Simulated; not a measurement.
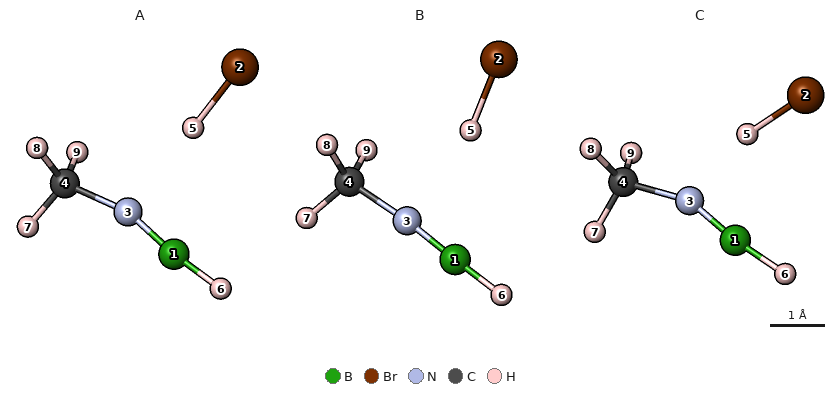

3 geometries from one relaxation of CH5BBrN (started from a transition state, displaced along its imaginary mode), in shuffled order. The picture is a ball-and-stick view, seen at a tilt.

Computed with an electronic-structure code, RKS PBE0-D4/def2-TZVP. Set-up: force threshold 0.005 eV/Å; at most 200 steps.

**Put them in the order of the run, from the start to the converged end.**

C, A, B. They are steps 0, 3, 12, at +0.479 eV, +0.060 eV relative to the last. Over 11 accepted moves (12 points after the start) the energy falls by 0.479 eV. The largest force component goes from 3.2 to 0.0037 eV/Å. The line search rejected the trial step at point 4 of the run, counted from 0. The atom that moves furthest after the best rigid fit is Br2 (0.87 Å). By element the largest moves are Br 0.87 Å, H 0.40 Å, N 0.38 Å, B 0.36 Å, C 0.13 Å. Among the contacts that change: B1–Br2 3.046 → 3.827 Å, Br2–H5 1.390 → 1.439 Å, B1–H6 1.215 → 1.171 Å, B1–N3 1.210 → 1.237 Å. Among the angles between lasting bonds that change: B1–N3–C4 156.6° → 175.4°, N3–B1–H6 173.5° → 178.5°, N3–C4–H7 107.2° → 110.6°. Cost: 37 s on 4 threads of Arm Neoverse V1, on a shared host.
